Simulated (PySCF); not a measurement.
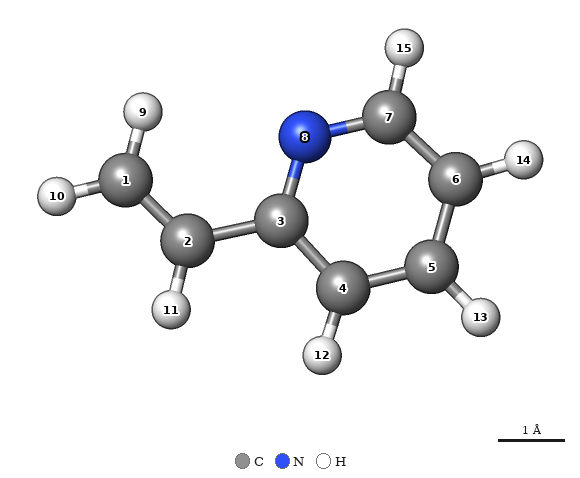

Starting structure of C7H7N. Style: ball-and-stick. Shown face on.

The start comes from GFN2-xTB.

All numbers below come from PBE0-D3(BJ)/def2-SVP geometry optimisation, gas phase in PySCF 2.14.0, density-fitted response routines.

```xyz
15

C     2.7853    0.1071    0.3997
C     1.7725   -0.6805    0.0609
C     0.3883   -0.2246   -0.0072
C    -0.6329   -1.1083   -0.3690
C    -1.9346   -0.6450   -0.4249
C    -2.1848    0.6838   -0.1187
C    -1.1050    1.4842    0.2288
N     0.1375    1.0523    0.2838
H     2.6106    1.1407    0.6429
H     3.7995   -0.2507    0.4431
H     1.9323   -1.7222   -0.1858
H    -0.4018   -2.1376   -0.6007
H    -2.7422   -1.3081   -0.7024
H    -3.1849    1.0874   -0.1481
H    -1.2441    2.5296    0.4757
```

Question: Predict the outcome.

Answer: The atom that moves furthest after the best rigid fit is H10 (0.047 Å). Largest moves by element: H 0.047 Å, C 0.026 Å, N 0.014 Å. Among the contacts that change: C1–H10 1.076 → 1.092 Å, C2–H11 1.082 → 1.095 Å, C2–C3 1.459 → 1.470 Å, C1–C2 1.327 → 1.337 Å. After 2 geometry steps the energy has fallen by 4.08 kJ/mol.

The structure at the end:

```xyz
15

C     2.8110    0.1022    0.4018
C     1.7822   -0.6808    0.0618
C     0.3885   -0.2173   -0.0064
C    -0.6337   -1.1073   -0.3696
C    -1.9454   -0.6474   -0.4265
C    -2.2007    0.6857   -0.1205
C    -1.1170    1.4956    0.2300
N     0.1337    1.0652    0.2865
H     2.6393    1.1531    0.6493
H     3.8316   -0.2846    0.4401
H     1.9489   -1.7342   -0.1864
H    -0.3928   -2.1470   -0.6025
H    -2.7578   -1.3226   -0.7066
H    -3.2122    1.0957   -0.1504
H    -1.2801    2.5516    0.4775
```

Run time: the PBE0-D3(BJ)/def2-SVP geometry optimisation behind this (15 atoms in its input) needed 84 s on one thread (processor not recorded).
